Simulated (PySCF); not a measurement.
```yaml
atoms:
  - { symbol: C, position_ang: [3.5059, 0.0088, -0.7348] }
  - { symbol: S, position_ang: [2.6715, -1.0468, 0.4832] }
  - { symbol: C, position_ang: [1.3205, 0.0763, 0.9880] }
  - { symbol: C, position_ang: [0.1763, 0.1228, -0.0103] }
  - { symbol: C, position_ang: [-0.5568, -1.2227, -0.0893] }
  - { symbol: O, position_ang: [-1.7861, -1.1893, 0.6196] }
  - { symbol: C, position_ang: [-2.8651, -0.6872, -0.1280] }
  - { symbol: C, position_ang: [-2.6958, 0.7951, -0.3891] }
  - { symbol: O, position_ang: [-3.4385, 1.4405, -1.0866] }
  - { symbol: Si, position_ang: [-1.1258, 1.4286, 0.5156] }
  - { symbol: H, position_ang: [2.8172, 0.2681, -1.5336] }
  - { symbol: H, position_ang: [4.3327, -0.5683, -1.1347] }
  - { symbol: H, position_ang: [3.8785, 0.9037, -0.2435] }
  - { symbol: H, position_ang: [1.7605, 1.0623, 1.1367] }
  - { symbol: H, position_ang: [0.9752, -0.3069, 1.9465] }
  - { symbol: H, position_ang: [0.5864, 0.3719, -0.9937] }
  - { symbol: H, position_ang: [0.0387, -2.0083, 0.3857] }
  - { symbol: H, position_ang: [-0.7384, -1.5141, -1.1312] }
  - { symbol: H, position_ang: [-3.7596, -0.8369, 0.4846] }
  - { symbol: H, position_ang: [-2.9997, -1.2364, -1.0715] }
  - { symbol: H, position_ang: [-0.7567, 2.7558, 0.0272] }
  - { symbol: H, position_ang: [-1.3514, 1.4025, 1.9581] }
```

Geometry: GFN2-xTB.

Computed with PBE0/pcSseg-1, SCF density, gas phase, non-relativistic in PySCF.

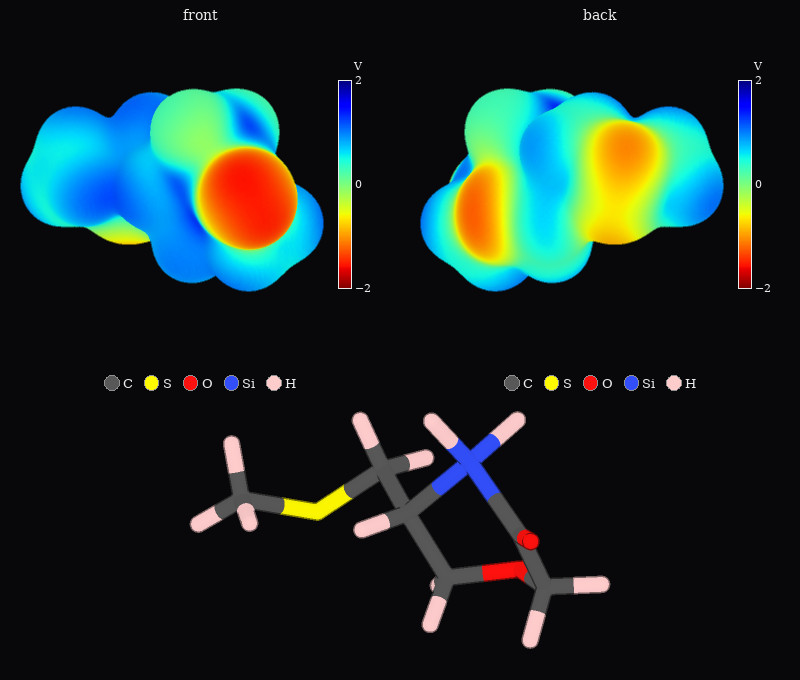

C6H12O2SSi (SMILES CSC[C@H]1COCC(=O)[SiH2]1). The electrostatic potential painted on the density surface at 0.002 e/bohr³, seen from the front and from behind; the colour scale runs from red (negative) to blue (positive). The bare structure is drawn below in the same view.

Q: Describe the electrostatic potential map.

A: The most negative region (about −1.5 V) lies over O9, the most positive (about +1.3 V) over C8 and Si10. O9 is a likely acceptor of a hydrogen bond.

Timing: the PBE0/pcSseg-1 NMR shielding run behind this (22 atoms in its input) took 2.3 min of wall time on one thread of Arm Neoverse N1, with a peak memory of 1.2 GiB. The host was shared, so the time is rough.
